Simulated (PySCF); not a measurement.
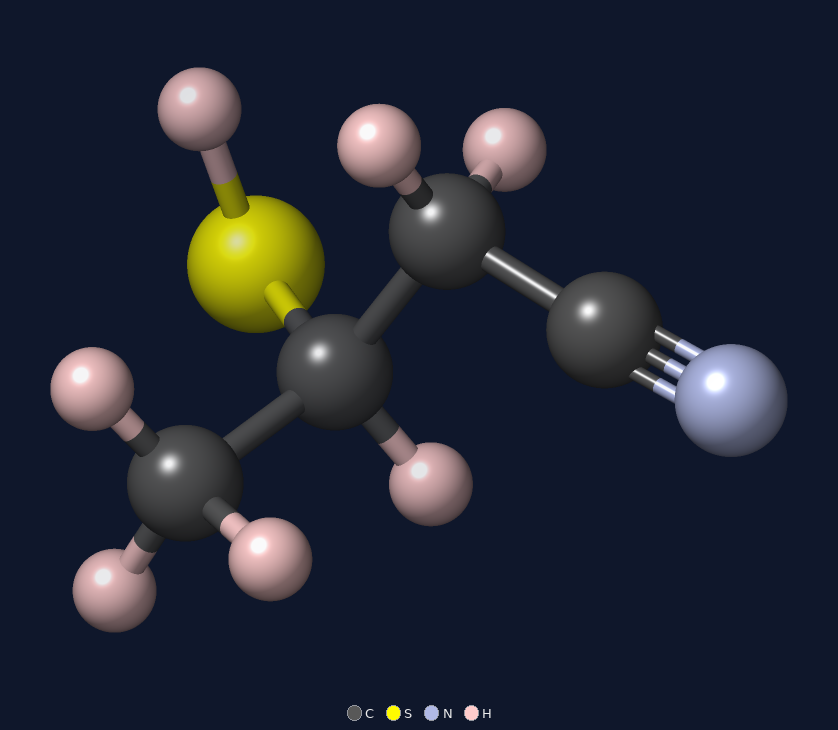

Geometry: a frame of a GFN2-xTB molecular-dynamics simulation, not a minimum. Method: PBE0/pcSseg-1, gas phase (PySCF 2.14.0).

### Estimate the HOMO energy (Kohn–Sham orbital).

−7.34 eV.

### Give the dipole moment at this level.

3.32 D.

### Give the HOMO–LUMO gap at this level.

6.97 eV.

Cost: the PBE0/pcSseg-1 NMR shielding run behind this (13 atoms in its input) took 37 s (wall time) on one thread (processor not recorded).
